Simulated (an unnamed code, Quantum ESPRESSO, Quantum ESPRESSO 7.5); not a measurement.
# honeycomb BeS, 1 layer in a field-effect set-up

Aim: where the induced charge goes and how the bands change when honeycomb BeS, 1 layer is doped by a gate.

Main program and level: Quantum ESPRESSO 7.5; plane-wave DFT, LDA, GBRV ultrasoft pseudopotentials (geometry by the unnamed code with PAW datasets; geometry under PBE).

### 1. The starting structure

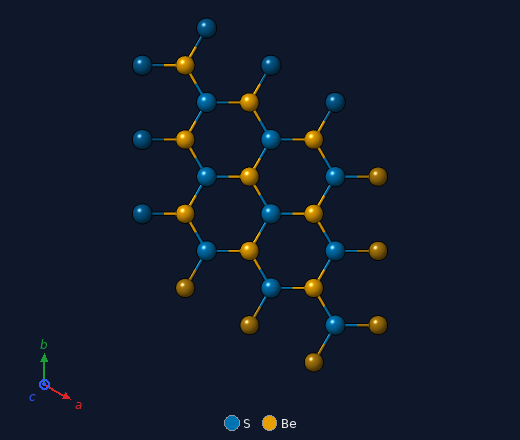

The cell as given, from above (sulfur blue, beryllium orange). 3×3×1 cells are drawn. Some periodic images of atoms are drawn too.

The cell holds 2 atoms: 1 S and 1 Be. Cell: a = 3.460 Å, b = 3.460 Å, c = 22.000 Å, α = 90.0°, β = 90.0°, γ = 120.0°. It derives from BeS. Vacuum lies along c.

This sheet is a model structure: its symmetry is held, and its stability is not tested here.

### 2. Relaxation with the unnamed code

A relaxation in the unnamed code fixes the structure of this slab for the runs on it.

The input, input.yaml:

```yaml
crystal:
  lattice:
    - [3.46, 0.0, 0.0]
    - [-1.73, 2.9964478971, 0.0]
    - [0.0, 0.0, 22.0]
  atoms:
    - { symbol: S, position: [0.6666666667, 0.3333333333, 0.5] }
    - { symbol: Be, position: [0.3333333333, 0.6666666667, 0.5] }
kpoints:
  mp_grid: { grid: [12, 12, 1] }
hamiltonian:
  xc: pbe
scf:
  occupations: { method: fermi_dirac, width: 0.05 }
  convergence: { dr2_threshold: 1.0e-08 }
efield:
  axis: 3
  dipole_correction: true
  ramp_position: 0.97
  ramp_width: 0.04
relax:
  f_tol: 0.01
  cell: { fix: [c, alpha, beta] }
output:
  write_potential: true
  write_density: true
  volumetric_format: npy
```

On the command line:

```
$ dft run input.yaml --threads 2 --pin off --max-ram 4096MiB --backend cpu --events-out ev --progress --plain --runs-dir out
```

Numbers of over 12 decimals in the logs are rounded to 6 here.

The program printed:

```text
Warning: relax.cell: scf.convergence.dr2_threshold = 1e-8 eV is looser than the 2e-10 eV advised for a relaxation that steers and ends on the stress (1e-10 eV for each atom of the cell: 2). What an SCF threshold leaves in a stress goes as its square root, and in the free energy as the threshold itself, and one threshold admits the most on a small cell: [figures from the program's tests cut] Set scf.convergence.dr2_threshold to 2e-10 eV or tighter. The threshold is an SCF's pass mark: one that does not reach it within its budget of iterations ends unconverged, or closes short of it on a stop that the run arms, and scf.convergence.dr2_threshold's page says what that costs each kind of run
Engine: dft, aarch64-unknown-linux-gnu
Pseudopotentials: kind: paw
Pseudopotential: S, paw, valence charge 6, recommended cutoff 420 eV (normal), S.paw
Pseudopotential: Be, paw, valence charge 2, recommended cutoff 420 eV (normal), Be.paw
Functional definition: PBE
  parameter kappa = 0.804
  parameter beta = 0.066725
  exchange = pbe_x(kappa = kappa, mu = beta*pi^2/3)
  correlation = pbe_c(beta = beta)
Crystal: 2 atoms, lattice volume = 228.090 Å³
Basis set: ecut = 420 eV, 4447 PW (Γ), exchange–correlation on 48×48×300 points (8 copies of the dense FFT grid, shifted against one another)
Bands: 8, of which v1, the nominal top of the filled ones, is band 4 counted from 1 (3 counted from 0)
Symmetry: 6 space group operations
k-points: 19 of 144 (time reversal used)
Non-local potential: S, projectors of the file, l = 0: 2, l = 1: 2, l = 2: 2
Non-local potential: Be, projectors of the file, l = 0: 2, l = 1: 2, l = 2: 1
PAW form: soft (Blöchl's): semilocal exchange-correlation on the pseudo side does not see the compensation charge
PAW one-centre angular grid: S, 110 points (default); XC on 64 Gauss nodes
PAW one-centre angular grid: Be, 110 points (default); XC on 64 Gauss nodes
Initial density: superposition of atomic densities (neutral atoms: chi_scale 0, normalization atom), corrected by the library's trained network
Initial wavefunctions: pseudopotential atomic-orbital guess
Functional: x = pbe(κ = 0.804, μ = 0.219515), c = pbe(β = 0.066725)
SCF iter   1: F=—  HF=-996.560971 eV  |F-HF|=—  |Δ(HF+E_count)|=         —  Δρ=8.25e-4  dr2=6.97e-3  ethr=1.77e-3  p=-0.000 e·Å  D=-9.40e-7 V/Å  ΔV_dip=0.00 eV  dr2_dipole=5.16e-11  V_vac-E_F(+/−)=3.72/3.72 eV  ⟨swp⟩=8.9  Hψ=1599  notcnv=0
efield: sawtooth ramp at fractional position 0.9700 (set: `efield.ramp_position`, or a place that a band, a saddle search or an elastic batch's reference lends), width 0.0400; the density the first Hamiltonian is built on has a dipole p = -0.000 e·Å; the dipole correction subtracts the counter field D = -9.40e-7 V/Å, which shifts the + side's vacuum level by +0.00 eV against the − side's; the planar-averaged density in the ramp window peaks in size at 6.0e-7 e/Å³
preconditioner: auto → none  [insulator: Δε(μ)=4.430 eV  Ē_g=11.206 eV  σ=0.050 eV  W_gap=1.00  n_scr=10 (ndim 8)  ℏωp=7.0 eV  f_vac=0.783  D(μ)=0.00/eV (n_scr^D=0)  ε∞_Penn≈1.4]
SCF iter   2: F=—  HF=-996.557381 eV  |F-HF|=—  |Δ(HF+E_count)|=   3.59e-3  Δρ=3.70e-4  dr2=8.34e-4  ethr=8.71e-5  p=0.000 e·Å  D=3.58e-6 V/Å  ΔV_dip=-0.00 eV  dr2_dipole=3.78e-12  V_vac-E_F(+/−)=4.00/4.00 eV  ⟨swp⟩=3.1  Hψ=443  notcnv=0
SCF iter   3: F=—  HF=-996.557011 eV  |F-HF|=—  |Δ(HF+E_count)|=   3.71e-4  Δρ=8.99e-5  dr2=4.01e-5  ethr=1.04e-5  p=0.000 e·Å  D=1.36e-6 V/Å  ΔV_dip=-0.00 eV  dr2_dipole=4.39e-11  V_vac-E_F(+/−)=4.15/4.15 eV  ⟨swp⟩=2.1  Hψ=240  notcnv=0
SCF iter   4: F=—  HF=-996.557044 eV  |F-HF|=—  |Δ(HF+E_count)|=   3.31e-5  Δρ=1.78e-5  dr2=6.97e-7  ethr=5.01e-7  p=-0.000 e·Å  D=-5.96e-6 V/Å  ΔV_dip=0.00 eV  dr2_dipole=2.87e-10  V_vac-E_F(+/−)=4.19/4.19 eV  ⟨swp⟩=2.7  Hψ=278  notcnv=0
SCF iter   5: F=—  HF=-996.557055 eV  |F-HF|=—  |Δ(HF+E_count)|=   1.16e-5  Δρ=3.55e-6  dr2=5.43e-8  ethr=8.71e-9  p=0.000 e·Å  D=1.51e-5 V/Å  ΔV_dip=-0.00 eV  dr2_dipole=1.83e-9  V_vac-E_F(+/−)=4.19/4.19 eV  ⟨swp⟩=2.2  Hψ=276  notcnv=0
SCF iter   6: F=—  HF=-996.557055 eV  |F-HF|=—  |Δ(HF+E_count)|=   6.11e-8  Δρ=1.25e-6  dr2=1.78e-8  ethr=1.25e-10  p=-0.000 e·Å  D=-1.66e-5 V/Å  ΔV_dip=0.00 eV  dr2_dipole=2.24e-9  V_vac-E_F(+/−)=4.19/4.19 eV  ⟨swp⟩=9.5  Hψ=830  notcnv=0
SCF iter   7: F=-996.557055 eV  HF=-996.557055 eV  |F-HF|=7.03e-9  |Δ(HF+E_count)|=   5.88e-9  Δρ=3.82e-7  dr2=2.69e-10  ethr=1.25e-10  p=0.000 e·Å  D=2.19e-7 V/Å  ΔV_dip=-0.00 eV  dr2_dipole=3.96e-13  V_vac-E_F(+/−)=4.19/4.19 eV  ⟨swp⟩=8.5  Hψ=749  notcnv=0
SCF 1 converged in 7 iterations: F = -996.557055 eV  dr2 = 2.69e-10
  greatest PAW one-centre occupation: 0.847 electrons in one spin orbital (limit 2), on the S atom at site 0 (counted from 0), in its partial waves of l = 0
relax step   1: F+E_penalty+E_count = -996.55705534 eV  Δ(F+E_penalty+E_count) = +0.000e0 eV  max|allowed force component| = 5.987e-7 eV/Å  Δτ_max = 0.0000 Å  P = -0.054 GPa  Ω = 228.090 Å³  fix = [c, alpha, beta]  reactions: c -0.000 GPa  (7 SCF iters, accepted)
Crystal: 2 atoms, lattice volume = 227.764 Å³
Initial density: handed on by an earlier stage of this run
Initial wavefunctions: those handed on with the density
iter 1 solved again at ethr=1.40e-7 eV; its pass at ethr=3.10e-3 eV (dr2=1.12e-5 eV) is discarded
SCF iter   1: F=—  HF=-996.557193 eV  |F-HF|=—  |Δ(HF+E_count)|=         —  Δρ=5.90e-5  dr2=1.22e-5  ethr=1.40e-7  p=0.000 e·Å  D=2.19e-7 V/Å  ΔV_dip=-0.00 eV  dr2_dipole=4.32e-13  V_vac-E_F(+/−)=4.20/4.20 eV  ⟨swp⟩=2.4  Hψ=1438  notcnv=0
efield: sawtooth ramp at fractional position 0.9700 (set: `efield.ramp_position`, or a place that a band, a saddle search or an elastic batch's reference lends), width 0.0400; the density the first Hamiltonian is built on has a dipole p = 0.000 e·Å; the dipole correction subtracts the counter field D = 2.19e-7 V/Å, which shifts the + side's vacuum level by -0.00 eV against the − side's; the planar-averaged density in the ramp window peaks in size at 4.3e-8 e/Å³
preconditioner: auto → none  [insulator: Δε(μ)=4.475 eV  Ē_g=11.352 eV  σ=0.050 eV  W_gap=1.00  n_scr=10 (ndim 8)  ℏωp=7.0 eV  f_vac=0.777  D(μ)=0.00/eV (n_scr^D=0)  ε∞_Penn≈1.4]
SCF iter   2: F=—  HF=-996.557179 eV  |F-HF|=—  |Δ(HF+E_count)|=   1.43e-5  Δρ=1.88e-5  dr2=1.17e-6  ethr=1.40e-7  p=-0.000 e·Å  D=-1.96e-7 V/Å  ΔV_dip=0.00 eV  dr2_dipole=2.96e-13  V_vac-E_F(+/−)=4.20/4.20 eV  ⟨swp⟩=2.1  Hψ=229  notcnv=0
SCF iter   3: F=—  HF=-996.557186 eV  |F-HF|=—  |Δ(HF+E_count)|=   7.28e-6  Δρ=2.26e-6  dr2=8.00e-9  ethr=1.25e-10  p=0.000 e·Å  D=4.51e-7 V/Å  ΔV_dip=-0.00 eV  dr2_dipole=1.85e-12  V_vac-E_F(+/−)=4.19/4.19 eV  ⟨swp⟩=8.1  Hψ=964  notcnv=0
SCF iter   4: F=-996.557186 eV  HF=-996.557186 eV  |F-HF|=1.13e-9  |Δ(HF+E_count)|=   5.03e-9  Δρ=7.11e-7  dr2=1.89e-9  ethr=1.00e-10  p=-0.000 e·Å  D=-1.28e-6 V/Å  ΔV_dip=0.00 eV  dr2_dipole=1.29e-11  V_vac-E_F(+/−)=4.19/4.19 eV  ⟨swp⟩=6.2  Hψ=824  notcnv=0
SCF 2 converged in 4 iterations: F = -996.557186 eV  dr2 = 1.89e-9
relax step   2: F+E_penalty+E_count = -996.55718586 eV  Δ(F+E_penalty+E_count) = -1.305e-4 eV  max|allowed force component| = 3.682e-6 eV/Å  Δτ_max = 0.0000 Å  P = -0.030 GPa  Ω = 227.764 Å³  energy of the carried Pulay correction = +2.745e-6 eV  fix = [c, alpha, beta]  reactions: c +0.000 GPa  (4 SCF iters, accepted)
Initial wavefunctions: pseudopotential atomic-orbital guess (no wavefunctions were taken with the density)
iter 1 solved again at ethr=8.86e-6 eV; its pass at ethr=3.10e-3 eV (dr2=7.09e-4 eV) is discarded
SCF iter   1: F=—  HF=-996.557187 eV  |F-HF|=—  |Δ(HF+E_count)|=         —  Δρ=1.46e-6  dr2=5.00e-9  ethr=8.86e-6  p=-0.000 e·Å  D=-1.28e-6 V/Å  ΔV_dip=0.00 eV  dr2_dipole=1.18e-11  V_vac-E_F(+/−)=4.19/4.19 eV  ⟨swp⟩=2.8  Hψ=2053  notcnv=0
efield: sawtooth ramp at fractional position 0.9700 (set: `efield.ramp_position`, or a place that a band, a saddle search or an elastic batch's reference lends), width 0.0400; the density the first Hamiltonian is built on has a dipole p = -0.000 e·Å; the dipole correction subtracts the counter field D = -1.28e-6 V/Å, which shifts the + side's vacuum level by +0.00 eV against the − side's; the planar-averaged density in the ramp window peaks in size at 4.3e-8 e/Å³
eigensolver tolerance schedule: the retry pair's looser diagonalisation over-reported the residual by 141756.72 of it (diagonalisation noise at an unbounded share of the residual, at the tolerance the schedule requests for it); recorded, not acted on — ethr = c·dr2/N_el stays at c = 1.0e-1
preconditioner: auto → none  [insulator: Δε(μ)=4.476 eV  Ē_g=11.351 eV  σ=0.050 eV  W_gap=1.00  n_scr=10 (ndim 8)  ℏωp=7.0 eV  f_vac=0.777  D(μ)=0.00/eV (n_scr^D=0)  ε∞_Penn≈1.4]
SCF iter   2: F=—  HF=-996.557183 eV  |F-HF|=—  |Δ(HF+E_count)|=   3.66e-6  Δρ=7.23e-7  dr2=1.00e-9  ethr=6.25e-11  p=0.000 e·Å  D=8.91e-7 V/Å  ΔV_dip=-0.00 eV  dr2_dipole=7.13e-12  V_vac-E_F(+/−)=4.19/4.19 eV  ⟨swp⟩=14.0  Hψ=1371  notcnv=0
SCF iter   3: F=-996.557183 eV  HF=-996.557183 eV  |F-HF|=4.43e-11  |Δ(HF+E_count)|=  1.45e-10  Δρ=4.00e-7  dr2=2.01e-10  ethr=1.25e-11  p=-0.000 e·Å  D=-2.27e-7 V/Å  ΔV_dip=0.00 eV  dr2_dipole=2.95e-13  V_vac-E_F(+/−)=4.19/4.19 eV  ⟨swp⟩=5.0  Hψ=754  notcnv=0
SCF 3 converged in 3 iterations: F = -996.557183 eV  dr2 = 2.01e-10
relax step   3: F+E_penalty+E_count = -996.55718298 eV  Δ(F+E_penalty+E_count) = +2.886e-6 eV  max|allowed force component| = 7.598e-7 eV/Å  Δτ_max = 0.0000 Å  P = -0.030 GPa  Ω = 227.764 Å³  fix = [c, alpha, beta]  reactions: c -0.000 GPa  stress off target by 4.53e-2 GPa on what of the cell is left free  SCF on the basis re-selected at this cell (its energy is not comparable with the rows above)  (3 SCF iters)
basis re-selected at this cell: Δ(F+E_penalty+E_count) = +2.886e-6 eV, ΔP = -0.000 GPa vs the last step (what re-selecting the basis moved, of the pressure what is left beyond the Pulay correction that the steps carried, after the strain that the cell walked since its last selection, with what the two solves' SCF thresholds leave and, on support functions, any second-order correction that the steps lacked; it is no m [...]
SCF converged after 3 iterations
Free energy (F): -996.557183 eV
Harris-Foulkes:  -996.557183 eV  (|F-HF|=4.43e-11)
Internal energy: -996.557183 eV  (E = F + TS)
E sigma→0 (E₀):  -996.557183 eV
Fermi energy:    -2.783612 eV
Dipole field:    D = 0.000000 V/Å  (p = 0.000001 e·Å, saw-weighted, corrected)
Work function:   Φ+ = 4.1945 eV   Φ− = 4.1945 eV
Levels:          The Fermi level and band energies are counted from a zero that moves with the ramp; work functions are not
--- Per-component energies (eV) ---
  E_band       = -75.323711
  E_kinetic    = 126.728761
  E_local      = -1833.476007  (includes V_loc(G=0)·N_el)
  E_nonlocal   = 33.004627
  E_hartree    = 856.137710
  E_xc         = -116.303719
  E_vxc        = -107.376692  (∫ρ·V_xc dr)
  E_paw        = -660.011955  (= ΣΔE_a)
  E_vpaw       = -6.479781  (= ΣTr[D̂ρ^β])
  E_aug_tail   = 0.000001  (compensation charges beyond the density's cutoff)
  E_efield     = 0.000000  (sawtooth field / dipole correction)
  E_vefield    = -0.000001  (∫n·V_field dr)
  E_ewald      = 597.363399
  E_smearing   = -0.000000  (= −TS)
  E_closure    = 0.000000  (closes the sum)
  Σ components = -996.557183   (vs F -996.557183, Δ=0.00e0)
--- Forces (eV/Å), atoms counted from 1 ---
  atom   1  S      0.00000000    -0.00000000    -0.00000131
  atom   2  Be     0.00000000    -0.00000000     0.00000021
  max |Σ_I F_I| component: 1.11e-6 eV/Å
--- Stress (GPa, compression-positive) ---
       -0.045348       0.000000      -0.000000
        0.000000      -0.045348       0.000000
       -0.000000       0.000000      -0.000000
  P = ⅓ Tr σ = -0.0302 GPa (-0.302 kbar)
--- Band table (eV; the first three rows and the last of 19) ---
  k-point 0: bands = ["-17.1646", "-7.0571", "-5.5712", "-5.5712", "-0.0301", "1.1636", "1.4703", "1.5491"]
  k-point 1: bands = ["-17.1096", "-6.9751", "-5.9286", "-5.6985", "0.1322", "1.2603", "1.3854", "1.6492"]
  k-point 2: bands = ["-16.9519", "-6.7773", "-6.7355", "-6.0102", "0.4653", "1.2875", "1.5031", "2.0085"]
  k-point 18: bands = ["-15.9805", "-8.8330", "-8.6938", "-5.0125", "-0.4050", "3.0696", "4.3889", "4.6732"]
--- Relaxed structure (2 steps of the walk, 2 accepted, 1 SCFs on fresh bases) ---
  F+E_penalty+E_count = -996.55718298 eV   max|allowed force component| = 7.598e-7 eV/Å   (the final SCF, on the basis selected at the relaxed cell)
  cell:  # Å, volume = 227.7642 Å³
    - [3.457531, 0.0, 0]
    - [-1.728766, 2.994310, 0]
    - [0, 0, 22.0]
  atoms:
    - { symbol: S, position: [0.666667, 0.333333, 0.500000] }
    - { symbol: Be, position: [0.333333, 0.666667, 0.500000] }
```

The job ended after 5.2 s (2 threads of Arm Neoverse V2, shared host; peak memory 0.39 GiB).

Little changed from the start: no atom moved by 0.005 Å and no cell edge by 0.1 %.

This step gave:

| Quantity | Value |
| --- | --- |
| free energy | -996.5572 eV |
| Fermi energy | -2.784 eV |
| gap by band count | 4.476 eV |
| symmetry operations | 6 |
| dipole along the normal | 5.77e-7 e·Å |
| vacuum level at the upper face over a Fermi level inside the gap | 4.194 eV |
| vacuum level at the lower face over a Fermi level inside the gap | 4.194 eV |

(Continued in part 2 of 8.)

[Logs are printed without paths, hosts, clocks, repeated set-up lines and the standing remarks that a program may print on its own settings, such as how far it seeks lower states.]

[Hosts, paths, dates, database ids (printed as entryN), source tags and the programs' standing remarks are cut or masked in the printed files.]

[Maps of the electrostatic potential energy from the unnamed code leave out the sawtooth potential of an applied field or a dipole correction, so their vacuum need not be flat; planar profiles and work functions include it.]
